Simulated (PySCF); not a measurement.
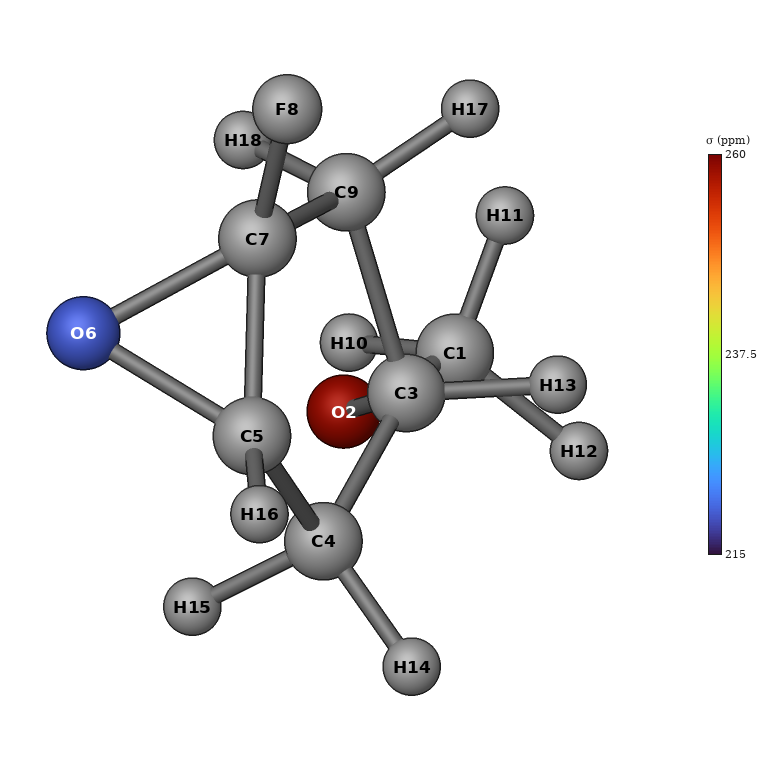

Atoms are coloured by their isotropic NMR shieldings (O only, the others grey). Geometry: a frame of a GFN2-xTB molecular-dynamics simulation, not a minimum. Properties computed with GIAO PBE0/pcSseg-1 NMR shielding, non-relativistic, gas phase (PySCF 2.14.0).

Give the isotropic NMR shieldings of the O atoms atom by atom.

```json
{"atom": "O2", "σ (ppm)": "258.6"}
{"atom": "O6", "σ (ppm)": "219.6"}
```

Timing: the PBE0/pcSseg-1 NMR shielding run behind this (18 atoms in its input) took 79 s (wall time) on one thread (processor not recorded).
